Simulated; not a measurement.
# GeH$_{3}$ClF$_{2}$: molecular dynamics (part 1 of 5)

GeH$_{3}$ClF$_{2}$, computed with RHF/def2-SVP.

It belongs to a series of runs on one base structure; here: dynamics from the highest image of the converged band. Figures and captions count atoms from 1; the log counts them from 0 in places.

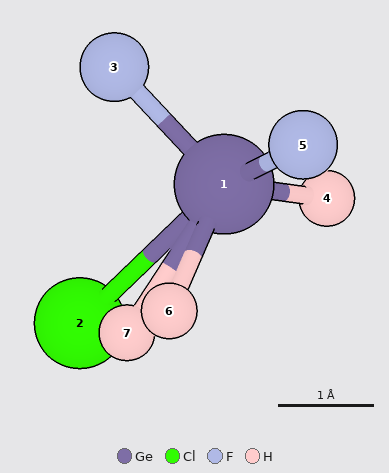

The starting structure (ball-and-stick view, seen at a tilt; atoms are numbered from 1 in the order of the input). Sticks mark near contacts. Bond lengths as drawn: Cl–Ge 2.55 Å, F–Ge 1.69 to 1.72 Å and Ge–H 1.50 to 1.88 Å.

## The input
```yaml
crystal:
  periodic: [false, false, false]
  atoms:
    - { symbol: Ge, position_ang: [-0.295253, 0.067673, -0.059795] }
    - { symbol: Cl, position_ang: [-0.130497, 0.930262, 2.339507] }
    - { symbol: F, position_ang: [1.23493, -0.634084, 0.087668] }
    - { symbol: H, position_ang: [-0.519255, 1.473147, -0.526238] }
    - { symbol: F, position_ang: [-0.950158, -0.914197, -1.311583] }
    - { symbol: H, position_ang: [-1.435312, -0.774397, 0.934407] }
    - { symbol: H, position_ang: [-1.094254, -0.254504, 1.607634] }
basis:
  gaussian: { orbitals: def2-SVP }
hamiltonian:
  xc: hf
md:
  timestep: 0.5
  n_steps: 200
  ensemble: nve
  temperature: 100.0
  initial_velocities: maxwell_boltzmann
  seed: 11409
```

Run as:
```bash
dft run input.yaml --threads 1 --pin off --max-ram 2048MiB --backend cpu --events-out ev --progress --plain --runs-dir out
```

## Output
```
Engine: dft, aarch64-unknown-linux-gnu
Functional definition: HF
  exchange = exact_x
  correlation = 0
951 factors; integrals over basis functions are off by at most 2.9e-4 eV
mean field evaluation 1: about -74417.1057 eV, gradient 3.9e1 eV
mean field evaluation 2: about -74417.1452 eV, gradient 3.9e1 eV
mean field evaluation 4: about -74420.3633 eV, gradient 2.3e0 eV
mean field evaluation 8: about -74420.3880 eV, gradient 1.9e-4 eV
mean field -74420.38798856 eV, -2734.8988146289 hartree, gradient 1.6e-5 eV, S^2 0.000000; 0 other end points of the search recorded, 0 dependent functions left out
the calculation of the forces begins
reference -74420.38798856 eV, -2734.8988146289 hartree; 35, 35 occupied and 58, 58 virtual orbitals, 951 factors
md step     0: t =     0.00 fs  T =   100.0 K  F+E_penalty+E_count = -74420.38798856 eV  E_kin = 0.064630 eV  conserved = -74420.32335856 eV  (35 SCF iters)
these checks for a lower state are left out or cut short: starts, cluster_reference, orbital_swaps, neighbouring_geometries, increment
951 factors; integrals over basis functions are off by at most 2.8e-4 eV
mean field evaluation 16: about -74420.3872 eV, gradient 4.4e-3 eV
mean field -74420.38724554 eV, -2734.8987873234 hartree, gradient 5.3e-5 eV, S^2 0.000000; 0 other end points of the search recorded, 0 dependent functions left out
the calculation of the forces begins
reference -74420.38724554 eV, -2734.8987873234 hartree; 35, 35 occupied and 58, 58 virtual orbitals, 951 factors
md step     1: t =     0.50 fs  T =    98.9 K  F+E_penalty+E_count = -74420.38724554 eV  E_kin = 0.063892 eV  conserved = -74420.32335382 eV  (36 SCF iters)
[... from here on the SCF iterations and repeated set-up lines of each step are left out, up to the last step ...]
md step     2: t =     1.00 fs  T =    95.5 K  F+E_penalty+E_count = -74420.38505478 eV  E_kin = 0.061717 eV  conserved = -74420.32333761 eV  (37 SCF iters)
md step     3: t =     1.50 fs  T =    90.3 K  F+E_penalty+E_count = -74420.38167353 eV  E_kin = 0.058361 eV  conserved = -74420.32331214 eV  (36 SCF iters)
md step     4: t =     2.00 fs  T =    83.9 K  F+E_penalty+E_count = -74420.37750195 eV  E_kin = 0.054220 eV  conserved = -74420.32328196 eV  (36 SCF iters)
md step     5: t =     2.50 fs  T =    77.0 K  F+E_penalty+E_count = -74420.37301152 eV  E_kin = 0.049758 eV  conserved = -74420.32325324 eV  (28 SCF iters)
md step     6: t =     3.00 fs  T =    70.3 K  F+E_penalty+E_count = -74420.36865082 eV  E_kin = 0.045419 eV  conserved = -74420.32323204 eV  (29 SCF iters)
md step     7: t =     3.50 fs  T =    64.3 K  F+E_penalty+E_count = -74420.36475352 eV  E_kin = 0.041531 eV  conserved = -74420.32322202 eV  (27 SCF iters)
md step     8: t =     4.00 fs  T =    59.2 K  F+E_penalty+E_count = -74420.36147896 eV  E_kin = 0.038255 eV  conserved = -74420.32322386 eV  (27 SCF iters)
md step     9: t =     4.50 fs  T =    55.0 K  F+E_penalty+E_count = -74420.35880229 eV  E_kin = 0.035568 eV  conserved = -74420.32323474 eV  (27 SCF iters)
md step    10: t =     5.00 fs  T =    51.5 K  F+E_penalty+E_count = -74420.35655730 eV  E_kin = 0.033308 eV  conserved = -74420.32324956 eV  (27 SCF iters)
md step    11: t =     5.50 fs  T =    48.4 K  F+E_penalty+E_count = -74420.35451356 eV  E_kin = 0.031251 eV  conserved = -74420.32326293 eV  (27 SCF iters)
md step    12: t =     6.00 fs  T =    45.2 K  F+E_penalty+E_count = -74420.35245996 eV  E_kin = 0.029189 eV  conserved = -74420.32327064 eV  (28 SCF iters)
md step    13: t =     6.50 fs  T =    41.8 K  F+E_penalty+E_count = -74420.35027001 eV  E_kin = 0.026999 eV  conserved = -74420.32327076 eV  (28 SCF iters)
md step    14: t =     7.00 fs  T =    38.2 K  F+E_penalty+E_count = -74420.34793443 eV  E_kin = 0.024671 eV  conserved = -74420.32326348 eV  (28 SCF iters)
md step    15: t =     7.50 fs  T =    34.5 K  F+E_penalty+E_count = -74420.34556010 eV  E_kin = 0.022309 eV  conserved = -74420.32325065 eV  (28 SCF iters)
md step    16: t =     8.00 fs  T =    31.1 K  F+E_penalty+E_count = -74420.34334300 eV  E_kin = 0.020108 eV  conserved = -74420.32323498 eV  (27 SCF iters)
md step    17: t =     8.50 fs  T =    28.3 K  F+E_penalty+E_count = -74420.34152627 eV  E_kin = 0.018307 eV  conserved = -74420.32321943 eV  (27 SCF iters)
md step    18: t =     9.00 fs  T =    26.5 K  F+E_penalty+E_count = -74420.34035357 eV  E_kin = 0.017147 eV  conserved = -74420.32320639 eV  (27 SCF iters)
md step    19: t =     9.50 fs  T =    26.0 K  F+E_penalty+E_count = -74420.34002725 eV  E_kin = 0.016829 eV  conserved = -74420.32319847 eV  (27 SCF iters)
md step    20: t =    10.00 fs  T =    27.0 K  F+E_penalty+E_count = -74420.34067286 eV  E_kin = 0.017476 eV  conserved = -74420.32319674 eV  (27 SCF iters)
md step    21: t =    10.50 fs  T =    29.6 K  F+E_penalty+E_count = -74420.34231823 eV  E_kin = 0.019117 eV  conserved = -74420.32320167 eV  (27 SCF iters)
md step    22: t =    11.00 fs  T =    33.5 K  F+E_penalty+E_count = -74420.34488496 eV  E_kin = 0.021672 eV  conserved = -74420.32321287 eV  (27 SCF iters)
md step    23: t =    11.50 fs  T =    38.6 K  F+E_penalty+E_count = -74420.34819437 eV  E_kin = 0.024965 eV  conserved = -74420.32322912 eV  (36 SCF iters)
md step    24: t =    12.00 fs  T =    44.5 K  F+E_penalty+E_count = -74420.35198677 eV  E_kin = 0.028738 eV  conserved = -74420.32324848 eV  (28 SCF iters)
md step    25: t =    12.50 fs  T =    50.6 K  F+E_penalty+E_count = -74420.35595237 eV  E_kin = 0.032684 eV  conserved = -74420.32326851 eV  (27 SCF iters)
md step    26: t =    13.00 fs  T =    56.5 K  F+E_penalty+E_count = -74420.35977008 eV  E_kin = 0.036484 eV  conserved = -74420.32328639 eV  (27 SCF iters)
md step    27: t =    13.50 fs  T =    61.7 K  F+E_penalty+E_count = -74420.36315044 eV  E_kin = 0.039851 eV  conserved = -74420.32329989 eV  (27 SCF iters)
md step    28: t =    14.00 fs  T =    65.9 K  F+E_penalty+E_count = -74420.36587443 eV  E_kin = 0.042567 eV  conserved = -74420.32330694 eV  (28 SCF iters)
md step    29: t =    14.50 fs  T =    68.9 K  F+E_penalty+E_count = -74420.36782444 eV  E_kin = 0.044518 eV  conserved = -74420.32330691 eV  (28 SCF iters)
md step    30: t =    15.00 fs  T =    70.7 K  F+E_penalty+E_count = -74420.36899693 eV  E_kin = 0.045697 eV  conserved = -74420.32329974 eV  (28 SCF iters)
md step    31: t =    15.50 fs  T =    71.5 K  F+E_penalty+E_count = -74420.36949666 eV  E_kin = 0.046209 eV  conserved = -74420.32328758 eV  (28 SCF iters)
md step    32: t =    16.00 fs  T =    71.5 K  F+E_penalty+E_count = -74420.36950608 eV  E_kin = 0.046233 eV  conserved = -74420.32327347 eV  (27 SCF iters)
md step    33: t =    16.50 fs  T =    71.1 K  F+E_penalty+E_count = -74420.36923859 eV  E_kin = 0.045978 eV  conserved = -74420.32326095 eV  (27 SCF iters)
md step    34: t =    17.00 fs  T =    70.6 K  F+E_penalty+E_count = -74420.36888474 eV  E_kin = 0.045632 eV  conserved = -74420.32325300 eV  (27 SCF iters)
md step    35: t =    17.50 fs  T =    70.1 K  F+E_penalty+E_count = -74420.36856661 eV  E_kin = 0.045315 eV  conserved = -74420.32325114 eV  (28 SCF iters)
md step    36: t =    18.00 fs  T =    69.7 K  F+E_penalty+E_count = -74420.36831439 eV  E_kin = 0.045059 eV  conserved = -74420.32325496 eV  (28 SCF iters)
md step    37: t =    18.50 fs  T =    69.3 K  F+E_penalty+E_count = -74420.36807232 eV  E_kin = 0.044810 eV  conserved = -74420.32326221 eV  (29 SCF iters)
md step    38: t =    19.00 fs  T =    68.8 K  F+E_penalty+E_count = -74420.36773248 eV  E_kin = 0.044463 eV  conserved = -74420.32326933 eV  (29 SCF iters)
md step    39: t =    19.50 fs  T =    67.9 K  F+E_penalty+E_count = -74420.36718662 eV  E_kin = 0.043913 eV  conserved = -74420.32327346 eV  (29 SCF iters)
md step    40: t =    20.00 fs  T =    66.7 K  F+E_penalty+E_count = -74420.36637692 eV  E_kin = 0.043105 eV  conserved = -74420.32327168 eV  (29 SCF iters)
md step    41: t =    20.50 fs  T =    65.1 K  F+E_penalty+E_count = -74420.36533730 eV  E_kin = 0.042074 eV  conserved = -74420.32326301 eV  (29 SCF iters)
md step    42: t =    21.00 fs  T =    63.4 K  F+E_penalty+E_count = -74420.36421064 eV  E_kin = 0.040963 eV  conserved = -74420.32324756 eV  (28 SCF iters)
md step    43: t =    21.50 fs  T =    61.9 K  F+E_penalty+E_count = -74420.36324360 eV  E_kin = 0.040016 eV  conserved = -74420.32322726 eV  (28 SCF iters)
md step    44: t =    22.00 fs  T =    61.2 K  F+E_penalty+E_count = -74420.36275838 eV  E_kin = 0.039554 eV  conserved = -74420.32320487 eV  (27 SCF iters)
md step    45: t =    22.50 fs  T =    61.8 K  F+E_penalty+E_count = -74420.36310929 eV  E_kin = 0.039926 eV  conserved = -74420.32318378 eV  (28 SCF iters)
md step    46: t =    23.00 fs  T =    64.2 K  F+E_penalty+E_count = -74420.36463048 eV  E_kin = 0.041463 eV  conserved = -74420.32316785 eV  (28 SCF iters)
md step    47: t =    23.50 fs  T =    68.7 K  F+E_penalty+E_count = -74420.36758009 eV  E_kin = 0.044420 eV  conserved = -74420.32315968 eV  (28 SCF iters)
md step    48: t =    24.00 fs  T =    75.7 K  F+E_penalty+E_count = -74420.37209363 eV  E_kin = 0.048932 eV  conserved = -74420.32316200 eV  (37 SCF iters)
md step    49: t =    24.50 fs  T =    85.1 K  F+E_penalty+E_count = -74420.37814957 eV  E_kin = 0.054974 eV  conserved = -74420.32317550 eV  (36 SCF iters)
md step    50: t =    25.00 fs  T =    96.5 K  F+E_penalty+E_count = -74420.38556504 eV  E_kin = 0.062367 eV  conserved = -74420.32319815 eV  (36 SCF iters)
md step    51: t =    25.50 fs  T =   109.6 K  F+E_penalty+E_count = -74420.39403446 eV  E_kin = 0.070811 eV  conserved = -74420.32322386 eV  (36 SCF iters)
md step    52: t =    26.00 fs  T =   123.8 K  F+E_penalty+E_count = -74420.40322592 eV  E_kin = 0.079982 eV  conserved = -74420.32324359 eV  (36 SCF iters)
md step    53: t =    26.50 fs  T =   138.8 K  F+E_penalty+E_count = -74420.41292794 eV  E_kin = 0.089682 eV  conserved = -74420.32324594 eV  (36 SCF iters)
md step    54: t =    27.00 fs  T =   154.7 K  F+E_penalty+E_count = -74420.42321471 eV  E_kin = 0.099992 eV  conserved = -74420.32322315 eV  (36 SCF iters)
md step    55: t =    27.50 fs  T =   172.3 K  F+E_penalty+E_count = -74420.43454551 eV  E_kin = 0.111367 eV  conserved = -74420.32317822 eV  (36 SCF iters)
md step    56: t =    28.00 fs  T =   192.7 K  F+E_penalty+E_count = -74420.44769734 eV  E_kin = 0.124569 eV  conserved = -74420.32312871 eV  (36 SCF iters)
md step    57: t =    28.50 fs  T =   217.2 K  F+E_penalty+E_count = -74420.46348291 eV  E_kin = 0.140382 eV  conserved = -74420.32310124 eV  (36 SCF iters)
md step    58: t =    29.00 fs  T =   246.4 K  F+E_penalty+E_count = -74420.48234624 eV  E_kin = 0.159230 eV  conserved = -74420.32311616 eV  (36 SCF iters)
md step    59: t =    29.50 fs  T =   279.9 K  F+E_penalty+E_count = -74420.50406743 eV  E_kin = 0.180896 eV  conserved = -74420.32317137 eV  (36 SCF iters)
md step    60: t =    30.00 fs  T =   316.5 K  F+E_penalty+E_count = -74420.52780408 eV  E_kin = 0.204562 eV  conserved = -74420.32324174 eV  (36 SCF iters)
md step    61: t =    30.50 fs  T =   354.6 K  F+E_penalty+E_count = -74420.55248741 eV  E_kin = 0.229195 eV  conserved = -74420.32329223 eV  (36 SCF iters)
md step    62: t =    31.00 fs  T =   393.1 K  F+E_penalty+E_count = -74420.57735522 eV  E_kin = 0.254056 eV  conserved = -74420.32329952 eV  (36 SCF iters)
md step    63: t =    31.50 fs  T =   431.8 K  F+E_penalty+E_count = -74420.60230972 eV  E_kin = 0.279046 eV  conserved = -74420.32326377 eV  (36 SCF iters)
md step    64: t =    32.00 fs  T =   471.5 K  F+E_penalty+E_count = -74420.62791836 eV  E_kin = 0.304711 eV  conserved = -74420.32320747 eV  (36 SCF iters)
md step    65: t =    32.50 fs  T =   513.6 K  F+E_penalty+E_count = -74420.65507437 eV  E_kin = 0.331911 eV  conserved = -74420.32316336 eV  (36 SCF iters)
md step    66: t =    33.00 fs  T =   559.1 K  F+E_penalty+E_count = -74420.68448500 eV  E_kin = 0.361323 eV  conserved = -74420.32316207 eV  (36 SCF iters)
md step    67: t =    33.50 fs  T =   608.0 K  F+E_penalty+E_count = -74420.71619909 eV  E_kin = 0.392980 eV  conserved = -74420.32321863 eV  (36 SCF iters)
md step    68: t =    34.00 fs  T =   659.2 K  F+E_penalty+E_count = -74420.74938785 eV  E_kin = 0.426067 eV  conserved = -74420.32332113 eV  (36 SCF iters)
md step    69: t =    34.50 fs  T =   710.4 K  F+E_penalty+E_count = -74420.78254465 eV  E_kin = 0.459117 eV  conserved = -74420.32342793 eV  (36 SCF iters)
md step    70: t =    35.00 fs  T =   759.2 K  F+E_penalty+E_count = -74420.81413849 eV  E_kin = 0.490658 eV  conserved = -74420.32348048 eV  (36 SCF iters)
md step    71: t =    35.50 fs  T =   804.7 K  F+E_penalty+E_count = -74420.84349428 eV  E_kin = 0.520056 eV  conserved = -74420.32343809 eV  (36 SCF iters)
md step    72: t =    36.00 fs  T =   848.0 K  F+E_penalty+E_count = -74420.87135660 eV  E_kin = 0.548035 eV  conserved = -74420.32332209 eV  (36 SCF iters)
md step    73: t =    36.50 fs  T =   891.7 K  F+E_penalty+E_count = -74420.89952748 eV  E_kin = 0.576309 eV  conserved = -74420.32321809 eV  (36 SCF iters)
md step    74: t =    37.00 fs  T =   938.2 K  F+E_penalty+E_count = -74420.92956692 eV  E_kin = 0.606351 eV  conserved = -74420.32321567 eV  (37 SCF iters)
md step    75: t =    37.50 fs  T =   987.4 K  F+E_penalty+E_count = -74420.96148361 eV  E_kin = 0.638160 eV  conserved = -74420.32332404 eV  (36 SCF iters)
md step    76: t =    38.00 fs  T =  1036.9 K  F+E_penalty+E_count = -74420.99361471 eV  E_kin = 0.670154 eV  conserved = -74420.32346023 eV  (36 SCF iters)
md step    77: t =    38.50 fs  T =  1083.6 K  F+E_penalty+E_count = -74421.02386257 eV  E_kin = 0.700339 eV  conserved = -74420.32352360 eV  (36 SCF iters)
md step    78: t =    39.00 fs  T =  1126.0 K  F+E_penalty+E_count = -74421.05120897 eV  E_kin = 0.727732 eV  conserved = -74420.32347656 eV  (36 SCF iters)
md step    79: t =    39.50 fs  T =  1165.0 K  F+E_penalty+E_count = -74421.07632385 eV  E_kin = 0.752968 eV  conserved = -74420.32335580 eV  (36 SCF iters)
md step    80: t =    40.00 fs  T =  1203.4 K  F+E_penalty+E_count = -74421.10102164 eV  E_kin = 0.777785 eV  conserved = -74420.32323673 eV  (37 SCF iters)
md step    81: t =    40.50 fs  T =  1243.9 K  F+E_penalty+E_count = -74421.12711067 eV  E_kin = 0.803926 eV  conserved = -74420.32318460 eV  (37 SCF iters)
md step    82: t =    41.00 fs  T =  1287.5 K  F+E_penalty+E_count = -74421.15536893 eV  E_kin = 0.832143 eV  conserved = -74420.32322559 eV  (37 SCF iters)
md step    83: t =    41.50 fs  T =  1333.4 K  F+E_penalty+E_count = -74421.18513194 eV  E_kin = 0.861796 eV  conserved = -74420.32333571 eV  (36 SCF iters)
md step    84: t =    42.00 fs  T =  1379.0 K  F+E_penalty+E_count = -74421.21468922 eV  E_kin = 0.891233 eV  conserved = -74420.32345633 eV  (36 SCF iters)
md step    85: t =    42.50 fs  T =  1421.7 K  F+E_penalty+E_count = -74421.24231408 eV  E_kin = 0.918827 eV  conserved = -74420.32348675 eV  (36 SCF iters)
md step    86: t =    43.00 fs  T =  1460.9 K  F+E_penalty+E_count = -74421.26756975 eV  E_kin = 0.944174 eV  conserved = -74420.32339590 eV  (37 SCF iters)
md step    87: t =    43.50 fs  T =  1498.7 K  F+E_penalty+E_count = -74421.29185145 eV  E_kin = 0.968619 eV  conserved = -74420.32323245 eV  (36 SCF iters)
md step    88: t =    44.00 fs  T =  1538.7 K  F+E_penalty+E_count = -74421.31761239 eV  E_kin = 0.994494 eV  conserved = -74420.32311878 eV  (38 SCF iters)
md step    89: t =    44.50 fs  T =  1583.5 K  F+E_penalty+E_count = -74421.34653589 eV  E_kin = 1.023388 eV  conserved = -74420.32314791 eV  (38 SCF iters)
md step    90: t =    45.00 fs  T =  1632.2 K  F+E_penalty+E_count = -74421.37817289 eV  E_kin = 1.054881 eV  conserved = -74420.32329192 eV  (37 SCF iters)
md step    91: t =    45.50 fs  T =  1681.8 K  F+E_penalty+E_count = -74421.41035512 eV  E_kin = 1.086926 eV  conserved = -74420.32342932 eV  (37 SCF iters)
md step    92: t =    46.00 fs  T =  1729.1 K  F+E_penalty+E_count = -74421.44099236 eV  E_kin = 1.117534 eV  conserved = -74420.32345856 eV  (37 SCF iters)
md step    93: t =    46.50 fs  T =  1773.5 K  F+E_penalty+E_count = -74421.46961462 eV  E_kin = 1.146242 eV  conserved = -74420.32337215 eV  (38 SCF iters)
md step    94: t =    47.00 fs  T =  1817.0 K  F+E_penalty+E_count = -74421.49753510 eV  E_kin = 1.174297 eV  conserved = -74420.32323777 eV  (37 SCF iters)
md step    95: t =    47.50 fs  T =  1862.4 K  F+E_penalty+E_count = -74421.52682624 eV  E_kin = 1.203684 eV  conserved = -74420.32314206 eV  (38 SCF iters)
md step    96: t =    48.00 fs  T =  1912.2 K  F+E_penalty+E_count = -74421.55897722 eV  E_kin = 1.235837 eV  conserved = -74420.32314038 eV  (37 SCF iters)
md step    97: t =    48.50 fs  T =  1966.2 K  F+E_penalty+E_count = -74421.59401438 eV  E_kin = 1.270779 eV  conserved = -74420.32323513 eV  (38 SCF iters)
md step    98: t =    49.00 fs  T =  2022.4 K  F+E_penalty+E_count = -74421.63046247 eV  E_kin = 1.307088 eV  conserved = -74420.32337441 eV  (38 SCF iters)
md step    99: t =    49.50 fs  T =  2077.5 K  F+E_penalty+E_count = -74421.66616662 eV  E_kin = 1.342695 eV  conserved = -74420.32347179 eV  (37 SCF iters)
md step   100: t =    50.00 fs  T =  2129.3 K  F+E_penalty+E_count = -74421.69962470 eV  E_kin = 1.376177 eV  conserved = -74420.32344723 eV  (37 SCF iters)
md step   101: t =    50.50 fs  T =  2178.2 K  F+E_penalty+E_count = -74421.73111215 eV  E_kin = 1.407795 eV  conserved = -74420.32331686 eV  (37 SCF iters)
md step   102: t =    51.00 fs  T =  2227.1 K  F+E_penalty+E_count = -74421.76257825 eV  E_kin = 1.439407 eV  conserved = -74420.32317134 eV  (37 SCF iters)
md step   103: t =    51.50 fs  T =  2279.2 K  F+E_penalty+E_count = -74421.79618576 eV  E_kin = 1.473049 eV  conserved = -74420.32313709 eV  (36 SCF iters)
md step   104: t =    52.00 fs  T =  2335.1 K  F+E_penalty+E_count = -74421.83243955 eV  E_kin = 1.509189 eV  conserved = -74420.32325063 eV  (36 SCF iters)
md step   105: t =    52.50 fs  T =  2392.4 K  F+E_penalty+E_count = -74421.86965941 eV  E_kin = 1.546238 eV  conserved = -74420.32342140 eV  (36 SCF iters)
md step   106: t =    53.00 fs  T =  2447.5 K  F+E_penalty+E_count = -74421.90532869 eV  E_kin = 1.581792 eV  conserved = -74420.32353628 eV  (37 SCF iters)
md step   107: t =    53.50 fs  T =  2498.0 K  F+E_penalty+E_count = -74421.93794086 eV  E_kin = 1.614434 eV  conserved = -74420.32350713 eV  (37 SCF iters)
md step   108: t =    54.00 fs  T =  2544.6 K  F+E_penalty+E_count = -74421.96797262 eV  E_kin = 1.644581 eV  conserved = -74420.32339204 eV  (36 SCF iters)
md step   109: t =    54.50 fs  T =  2590.1 K  F+E_penalty+E_count = -74421.99723730 eV  E_kin = 1.673963 eV  conserved = -74420.32327383 eV  (36 SCF iters)
md step   110: t =    55.00 fs  T =  2637.1 K  F+E_penalty+E_count = -74422.02758255 eV  E_kin = 1.704351 eV  conserved = -74420.32323143 eV  (35 SCF iters)
md step   111: t =    55.50 fs  T =  2686.7 K  F+E_penalty+E_count = -74422.05969703 eV  E_kin = 1.736406 eV  conserved = -74420.32329106 eV  (36 SCF iters)
md step   112: t =    56.00 fs  T =  2737.5 K  F+E_penalty+E_count = -74422.09266627 eV  E_kin = 1.769242 eV  conserved = -74420.32342472 eV  (37 SCF iters)
md step   113: t =    56.50 fs  T =  2786.4 K  F+E_penalty+E_count = -74422.12441834 eV  E_kin = 1.800861 eV  conserved = -74420.32355769 eV  (37 SCF iters)
md step   114: t =    57.00 fs  T =  2830.4 K  F+E_penalty+E_count = -74422.15289947 eV  E_kin = 1.829296 eV  conserved = -74420.32360389 eV  (37 SCF iters)
md step   115: t =    57.50 fs  T =  2868.4 K  F+E_penalty+E_count = -74422.17740184 eV  E_kin = 1.853879 eV  conserved = -74420.32352283 eV  (36 SCF iters)
```

Run time: the run behind this (7 atoms in its input) took 5.2 min of wall time on one thread of Arm Neoverse V2, with a peak memory of 0.19 GiB. The host was shared with other jobs. The program was a development build.
